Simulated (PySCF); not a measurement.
## Electronic structure of C$_{6}$H$_{12}$AlFS in real space

Input

```
{"job": {"kind": "nmr", "xc": "PBE0", "basis": "pcSseg-1"}, "charge": 0, "multiplicity": 1}
C      3.116979    -1.135449     0.236993
S      2.079976    -0.175677    -0.907219
C      0.484637    -0.836785    -0.513417
C     -0.597046    -0.071784    -0.443106
C     -1.944298    -0.566287    -0.159909
C     -2.815054     0.244230     0.771559
C     -3.131962     0.201412    -0.683245
Al     1.923631     1.739761     0.683771
F      1.102114     0.988291     1.913308
H      4.146606    -0.996538    -0.077958
H      2.986306    -0.768125     1.255364
H      2.842749    -2.183346     0.164783
H      0.465225    -1.910491    -0.402251
H     -0.494786     1.000057    -0.576634
H     -2.031089    -1.644416    -0.105868
H     -3.448256    -0.293954     1.459601
H     -2.391626     1.148660     1.180094
H     -2.938021     1.081865    -1.275970
H     -3.988650    -0.366586    -1.011606
H      1.166213     2.733847    -0.220358
H      3.457432     1.828259     0.866299
```

Launched as:

```sh
OMP_NUM_THREADS=1 python probes_run.py task.json out
```

Geometry: GFN2-xTB.

All numbers below come from PySCF, PBE0/pcSseg-1, SCF density, gas phase, non-relativistic.

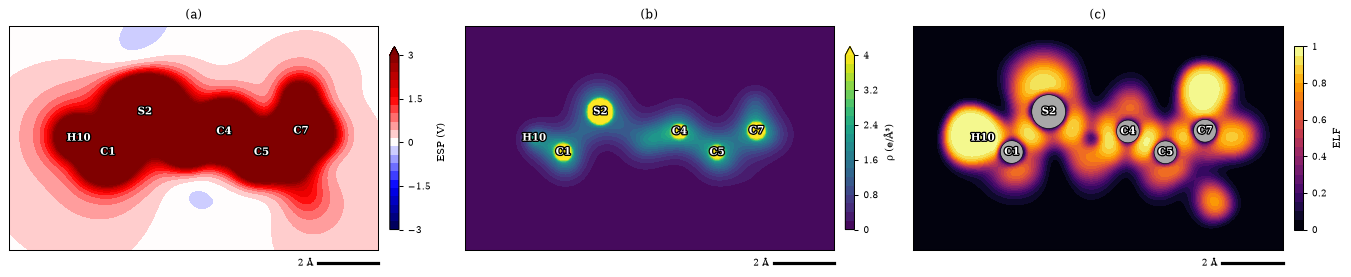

Figure 1. (a) electrostatic potential; (b) total electron density; (c) ELF on the plane of atoms S2, C1 and H10. Grey discs cover the atomic cores in the ELF map.

Read the bonding off the picture.

- Atoms in the plane: C, S and H.
- C–H (1.09 Å): the density is about 2 e/Å³ at the midpoint; the ELF climbs to about 1 towards the hydrogen, as it does in any bond to H: a covalent bond by its length.
- C–C (1.46 Å): ρ at the midpoint is about 1.8 e/Å³; the ELF peaks at about 0.95 between the atoms (localised, covalent bonding).
- C–C (1.51 Å): ρ is about 1.6 e/Å³ halfway; the ELF peaks at about 0.85 between the atoms, as expected for a shared electron pair.
- The ELF also peaks beside S2, away from the bonds: lone-pair regions.
- The potential has no marked negative region in this plane.

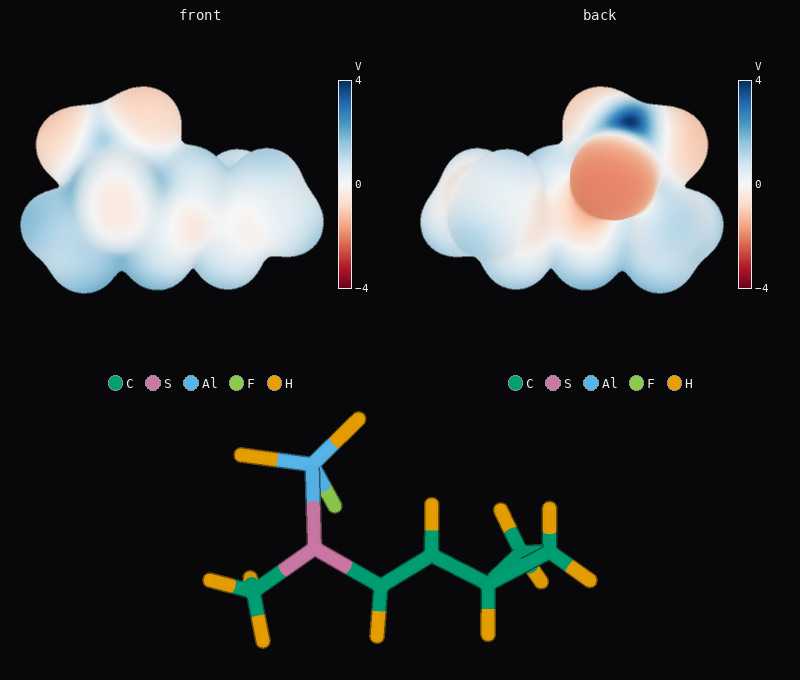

Figure 2. The molecular electrostatic potential painted on the density surface at 0.004 e/bohr³, seen from the front and from behind; red is negative and blue positive. The bare structure is drawn below in the same view.

Where is the surface potential most negative and most positive?

The most negative region (about −2.0 V) lies over F9, the most positive (about +3.2 V) over Al8.

How polar is the molecule by this calculation?

Its dipole moment is 3.61 D.

Timing: the PBE0/pcSseg-1 NMR shielding run behind this (21 atoms in its input) took 1.9 min (wall time) on one thread of Arm Neoverse N1, with a peak memory of 1 GiB. The host was shared, so the time is rough.
